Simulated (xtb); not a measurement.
## Geometry relaxation of CH$_{3}$NOSSi (part 1 of 4)

System: CH$_{3}$NOSSi, SMILES N=C1S[SiH]1O.
Method: GFN-FF (xtb 6.7.1).

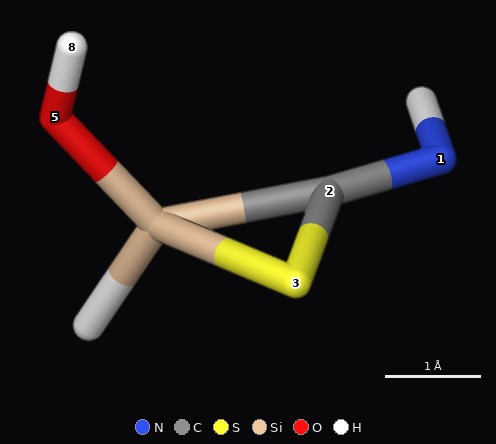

Figure 1. The input geometry (stick view, seen at a tilt; atoms are numbered from 1 in the order of the input).

Key numbers

- outcome: converged
- total energy: −1.179174 hartree
- dispersion energy: −0.004278 hartree
- dipole moment: 1.19 D
- hardware: 1 thread of Intel Xeon @ 2.70GHz, 189 GiB of memory available, shared host
- peak memory: 0.071 GiB

Input (start.xyz)
```
8
CH3NOSSi
N      0.270920     1.649860     1.450760
C      0.203710     0.513120     0.828010
S      0.010780    -1.138850     1.594550
Si     0.334440    -0.771090    -0.499360
O     -0.826160    -1.029350    -1.558600
H      0.317480     2.375090     0.669950
H      1.666320    -1.210070    -1.162350
H     -1.758600    -0.897610    -1.369700
```

File .CHRG
```
0
```

File .UHF
```
0
```

Launched with:
```bash
xtb start.xyz -o extreme --gfnff > start.out
```

Output
```
* xtb version 6.7.1
   ID    Z sym.   atoms
    1    7 N      1
    2    6 C      2
    3   16 S      3
    4   14 Si     4
    5    8 O      5
    6    1 H      6-8

           -------------------------------------------------
          |                Calculation Setup                |
           -------------------------------------------------

          program call               : xtb start.xyz -o extreme --gfnff
          coordinate file            : start.xyz
          omp threads                :                     1

          charge from .CHRG file: 0

          ==================== Thresholds ====================
          CN  :   150.00000
          rep :   500.00000
          disp:  2500.00000
          HB1 :   250.00000
          HB2 :   450.00000

          Pauling EN used:
          Z : 1  EN :  2.20
          Z : 6  EN :  2.55
          Z : 7  EN :  3.04
          Z : 8  EN :  3.44
          Z :14  EN :  1.90
          Z :16  EN :  2.58
          electric field strengths (au): 0.000

           -------------------------------------------------
          |           Force Field Initialization            |
           -------------------------------------------------

          distances ...
          ----------------------------------------
          generating topology and atomic info file ...
          pair mat ...
          computing topology distances matrix with Floyd-Warshall algo ...
          making topology EEQ charges ...
          #fragments for EEQ constrain: 1
          ----------------------------------------
          generating topology and atomic info file ...
          pair mat ...
          computing topology distances matrix with Floyd-Warshall algo ...
          making topology EEQ charges ...
          #fragments for EEQ constrain: 1
          rings ...
          # BATM   24
          # H in HB   3

  atom   neighbors  erfCN metchar sp-hybrid imet pi  qest     coordinates
    1  N       2    1.93   0.00         2    0    1  -0.287    0.511965    3.117784    2.741539
    2  C       3    2.78   0.00         2    0    1   0.055    0.384956    0.969656    1.564712
    3  S       2    1.92   0.00         3    0    1  -0.043    0.020371   -2.152115    3.013263
    4  Si      4    3.45   0.05         3    0    0   0.277    0.632000   -1.457149   -0.943654
    5  O       2    1.92   0.00         3    0    0  -0.441   -1.561216   -1.945190   -2.945327
    6  H       1    0.97   0.01         0    0    0   0.176    0.599950    4.488270    1.266022
    7  H       1    0.92   0.02         0    0    0   0.019    3.148888   -2.286701   -2.196523
    8  H       1    0.98   0.01         0    0    0   0.244   -3.323272   -1.696237   -2.588358

          #atoms :   8
          #bonds :   8
          #angl  :   12
          #tors  :   14
          #nmol  :   1
          #optfrag :   1
           -------------------------------------------------
          |                   G F N - F F                   |
          |          A general generic force-field          |
          |                  Version 1.0.3                  |
           -------------------------------------------------
          Number of HB bonds (bound hydrogen)     138
          Number of HB bonds (unbound hydrogen)   42
          Number of XB bonds                      0

 E+G (total)                   0 d,  0 h,  0 min,  0.000 sec
 distance/D3 list               ...        0 min,  0.000 sec (  0.871%)
 non bonded repulsion           ...        0 min,  0.000 sec ( 13.032%)
 dCN                            ...        0 min,  0.000 sec (  3.911%)
 EEQ energy and q               ...        0 min,  0.000 sec (  9.815%)
 D3                             ...        0 min,  0.000 sec ( 12.596%)
 EEQ gradient                   ...        0 min,  0.000 sec (  2.331%)
 bonds                          ...        0 min,  0.000 sec (  7.450%)
 bend and torsion               ...        0 min,  0.000 sec ( 14.776%)
 bonded ATM                     ...        0 min,  0.000 sec (  4.229%)
 HB/XB (incl list setup)        ...        0 min,  0.000 sec ( 27.015%)

         :::::::::::::::::::::::::::::::::::::::::::::::::::::
         ::                     SUMMARY                     ::
         :::::::::::::::::::::::::::::::::::::::::::::::::::::
         :: total energy              -1.149470125552 Eh    ::
         :: gradient norm              0.137758029495 Eh/a0 ::
         ::.................................................::
         :: bond energy               -1.158426693388 Eh    ::
         :: angle energy               0.040797282373 Eh    ::
         :: torsion energy             0.002330723294 Eh    ::
         :: repulsion energy           0.059892971137 Eh    ::
         :: electrostat energy        -0.090307184353 Eh    ::
         :: dispersion energy         -0.004113798685 Eh    ::
         :: HB energy                 -0.000000043339 Eh    ::
         :: XB energy                  0.000000000000 Eh    ::
         :: bonded atm energy          0.000356617408 Eh    ::
         :: external energy            0.000000000000 Eh    ::
         :: add. restraining           0.000000000000 Eh    ::
         :: total charge              -0.000000000000 e     ::
         :::::::::::::::::::::::::::::::::::::::::::::::::::::

      -----------------------------------------------------------
     |                   =====================                   |
     |                        A N C O P T                        |
     |                   =====================                   |
     |               Approximate Normal Coordinate               |
     |                Rational Function Optimizer                |
      -----------------------------------------------------------
      -----------------------------------------------------------
     |                   =====================                   |
     |                        A N C O P T                        |
     |                   =====================                   |
     |               Approximate Normal Coordinate               |
     |                Rational Function Optimizer                |
      -----------------------------------------------------------

          ...................................................
          :                      SETUP                      :
          :.................................................:
          :   optimization level           extreme          :
          :   max. optcycles                   200          :
          :   ANC micro-cycles                  20          :
          :   degrees of freedom                18          :
          :.................................................:
          :   RF solver                   davidson          :
          :   write xtbopt.log                true          :
          :   linear?                        false          :
          :   energy convergence         0.5000000E-07 Eh   :
          :   grad. convergence          0.5000000E-04 Eh/α :
          :   maxmium RF displ.          1.0000000          :
          :   Hlow (freq-cutoff)         0.1000000E-01      :
          :   Hmax (freq-cutoff)         5.0000000          :
          :   S6 in model hess.         20.0000000          :
          ...................................................

generating ANC from exact Hessian ...
Using GFN-FF Lindh-Hessian
 Shifting diagonal of input Hessian by    5.7128823973575842E-003
 Lowest  eigenvalues of input Hessian
    0.000000    0.000000    0.000000    0.000000    0.000000    0.000000
    0.010000    0.016673    0.019955    0.041990    0.059269    0.064703
    0.162739    0.195948    0.269702    0.376963    0.589309    0.732849
 Highest eigenvalues
    0.930434    1.390080    1.573515    2.023517    2.242354    2.971806

........................................................................
.............................. CYCLE    1 ..............................
........................................................................
     iter. time                 ...        0 min,  0.000 sec
 * total energy  :    -1.1494701 Eh     change        0.0000000E+00 Eh
   gradient norm :     0.1377580 Eh/α   predicted     0.0000000E+00 (   0.00%)
   displ. norm   :     0.1862581 α      lambda       -0.1632231E-01
   maximum displ.:     0.1072592 α      in ANC's #9, #6, #14, ...

........................................................................
.............................. CYCLE    2 ..............................
........................................................................
     iter. time                 ...        0 min,  0.000 sec
 * total energy  :    -1.1618384 Eh     change       -0.1236823E-01 Eh
   gradient norm :     0.0803498 Eh/α   predicted    -0.8444287E-02 ( -31.73%)
   displ. norm   :     0.2535897 α      lambda       -0.1215933E-01
   maximum displ.:     0.1469295 α      in ANC's #6, #14, #9, ...

........................................................................
.............................. CYCLE    3 ..............................
........................................................................
     iter. time                 ...        0 min,  0.000 sec
 * total energy  :    -1.1684773 Eh     change       -0.6638988E-02 Eh
   gradient norm :     0.0353448 Eh/α   predicted    -0.6470631E-02 (  -2.54%)
   displ. norm   :     0.2395159 α      lambda       -0.3162861E-02
   maximum displ.:     0.1491069 α      in ANC's #3, #1, #6, ...

........................................................................
.............................. CYCLE    4 ..............................
........................................................................
     iter. time                 ...        0 min,  0.000 sec
 * total energy  :    -1.1703988 Eh     change       -0.1921450E-02 Eh
   gradient norm :     0.0212160 Eh/α   predicted    -0.1672154E-02 ( -12.97%)
   displ. norm   :     0.1118769 α      lambda       -0.8632850E-03
   maximum displ.:     0.0704129 α      in ANC's #6, #3, #2, ...

........................................................................
.............................. CYCLE    5 ..............................
........................................................................
     iter. time                 ...        0 min,  0.000 sec
 * total energy  :    -1.1709957 Eh     change       -0.5969007E-03 Eh
   gradient norm :     0.0131971 Eh/α   predicted    -0.4370455E-03 ( -26.78%)
   displ. norm   :     0.1593522 α      lambda       -0.5607596E-03
   maximum displ.:     0.0921595 α      in ANC's #2, #1, #6, ...

........................................................................
.............................. CYCLE    6 ..............................
........................................................................
     iter. time                 ...        0 min,  0.000 sec
 * total energy  :    -1.1714109 Eh     change       -0.4152229E-03 Eh
   gradient norm :     0.0122064 Eh/α   predicted    -0.2874987E-03 ( -30.76%)
   displ. norm   :     0.2851312 α      lambda       -0.7146826E-03
   maximum displ.:     0.1881137 α      in ANC's #2, #1, #5, ...

........................................................................
.............................. CYCLE    7 ..............................
........................................................................
     iter. time                 ...        0 min,  0.000 sec
 * total energy  :    -1.1719559 Eh     change       -0.5450182E-03 Eh
   gradient norm :     0.0203199 Eh/α   predicted    -0.3863930E-03 ( -29.10%)
   displ. norm   :     0.3880009 α      lambda       -0.1075685E-02
   maximum displ.:     0.2524917 α      in ANC's #2, #5, #1, ...

........................................................................
.............................. CYCLE    8 ..............................
........................................................................
     iter. time                 ...        0 min,  0.000 sec
 * total energy  :    -1.1726499 Eh     change       -0.6939540E-03 Eh
   gradient norm :     0.0321444 Eh/α   predicted    -0.6188118E-03 ( -10.83%)
   displ. norm   :     0.2437905 α      lambda       -0.1628423E-02
   maximum displ.:     0.1507491 α      in ANC's #5, #2, #4, ...

........................................................................
.............................. CYCLE    9 ..............................
........................................................................
     iter. time                 ...        0 min,  0.000 sec
 * total energy  :    -1.1738602 Eh     change       -0.1210326E-02 Eh
   gradient norm :     0.0298974 Eh/α   predicted    -0.8625996E-03 ( -28.73%)
   displ. norm   :     0.3408634 α      lambda       -0.2356905E-02
   maximum displ.:     0.2550177 α      in ANC's #2, #5, #4, ...

........................................................................
.............................. CYCLE   10 ..............................
........................................................................
     iter. time                 ...        0 min,  0.000 sec
 * total energy  :    -1.1754503 Eh     change       -0.1590068E-02 Eh
   gradient norm :     0.0297528 Eh/α   predicted    -0.1315375E-02 ( -17.28%)
   displ. norm   :     0.3992235 α      lambda       -0.1877158E-02
   maximum displ.:     0.3071621 α      in ANC's #2, #4, #5, ...
```

The xtb run behind this (8 atoms in its input) took 0.04 s on one thread of Intel Xeon at 2.7 GHz. The machine was shared with other jobs.
